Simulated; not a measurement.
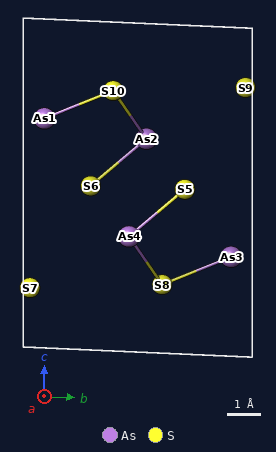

Starting structure of solid As2S3 (a generated structure, set up in P-1). Style: ball-and-stick. Shown: the cell of the calculation, along the a axis.

Level of theory: DFT PBE, scalar-relativistic, plane waves, PAW.

The input:
```yaml
crystal:
  lattice:
    - [3.5718121537, 0.0041016657, 0.0006258135]
    - [-0.0496717436, 7.1534494685, -0.0603076654]
    - [-0.0404212776, -0.3703911002, 10.2636026985]
  atoms:
    - { symbol: As, position: [0.7475901734, 0.0923412165, 0.6978829] }
    - { symbol: As, position: [0.2507922634, 0.5380200981, 0.6496151954] }
    - { symbol: As, position: [0.2524098266, 0.9076587835, 0.3021171] }
    - { symbol: As, position: [0.7492077366, 0.4619799019, 0.3503848046] }
    - { symbol: S, position: [0.7528279962, 0.7058511697, 0.5011075548] }
    - { symbol: S, position: [0.2471720038, 0.2941488303, 0.4988924452] }
    - { symbol: S, position: [0.7524053033, 0.0288711069, 0.1811209348] }
    - { symbol: S, position: [0.2481325057, 0.6069749101, 0.2084931444] }
    - { symbol: S, position: [0.2475946967, 0.9711288931, 0.8188790652] }
    - { symbol: S, position: [0.7518674943, 0.3930250899, 0.7915068556] }
basis:
  ecutwfc: 420
kpoints:
  mp_grid: { grid: [8, 4, 4] }
hamiltonian:
  xc: pbe
scf:
  occupations: { method: fixed }
output:
  forces: true
  stress: true
  eigenvalues: true
relax:
  adjacent_minimum: "off"
  f_tol: 0.001
  max_steps: 60
  cell: { stress_tol: 0.01 }
```

Launched with:
```bash
dft run input.yaml --threads 1 --pin off --max-ram 3072MiB --backend cpu --events-out ev --progress --plain --runs-dir out
```

**Predict the outcome.**

Over 11 accepted moves (13 points after the start) the energy falls by less than 0.05 meV per atom. The largest force component goes from 0.0085 to 0.00086 eV/Å. Pressure: 0.02 GPa at the start and 0.00 GPa at the end. The line search rejected the trial step at point 3 of the run. At 1 point the geometry stayed and the basis and grid were re-selected for the new cell (energy shift of less than 0.05 meV per atom at most each time). The largest moves relative to the cell, 0.034 Å, are those of S7 and S9. S7 goes roughly along [−1 −2 0]. Largest moves by element: S 0.034 Å, As 0.025 Å. The drawn cell changes as follows: a 3.572 → 3.571 Å (0.0 %), b 7.154 → 7.227 Å (+1.0 %), c 10.270 → 10.162 Å (−1.1 %), α 92.5° → 93.2°, β 90.2° → 90.1°, γ 90.3° → 90.1°; the volume changes by −0.1 %. The space group stays P-1 (No. 2). The run took 9 min on 1 thread of Intel(R) Xeon(R) 6975P-C (Granite Rapids) (shared host), peak memory 0.96 GiB.

Step by step:

```tsv
step	E − E(0), meV/atom	largest force component, eV/Å	pressure, GPa	volume, Å³/atom	note
0	0.00	0.0085	0.02	26.217	
1	-0.01	0.0042	0.01	26.224	
2	-0.01	0.0094	-0.03	26.250	
3	-0.01	0.0154	-0.02	26.248	rejected
4	-0.02	0.0048	0.00	26.230	
5	-0.03	0.0057	0.00	26.207	
6	-0.04	0.0058	0.00	26.141	
7	-0.04	0.0057	0.00	26.110	
8	-0.04	0.0015	0.00	26.135	
9	-0.04	0.0006	0.01	26.138	
10	-0.04	0.0016	0.00	26.160	
11	-0.04	0.0023	0.01	26.180	
12	-0.04	0.0009	0.00	26.184	
13	-0.04	0.0009	0.00	26.184	same geometry, new basis
```

Final geometry:

```xyz
10
Lattice="3.5707 0.0105 0.0044 -0.0370 7.2267 -0.0969 -0.0303 -0.4277 10.1525" Properties=species:S:1:pos:R:3 pbc="T T T"
As    2.6509    0.3984    7.0688
As    0.8547    3.6104    6.5641
As    0.8526    6.4111    2.9912
As    2.6488    3.1992    3.4958
S     2.6408    4.8749    5.0408
S     0.8627    1.9346    5.0192
S     2.6738    0.1059    1.8438
S     0.8602    4.3007    2.0381
S     0.8297    6.7036    8.2161
S     2.6433    2.5088    8.0218
```

After the run, drawn alike:

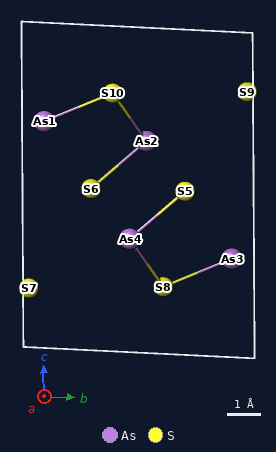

Limits of the set-up: layers or molecules are held without a dispersion correction, so their spacing is unreliable.
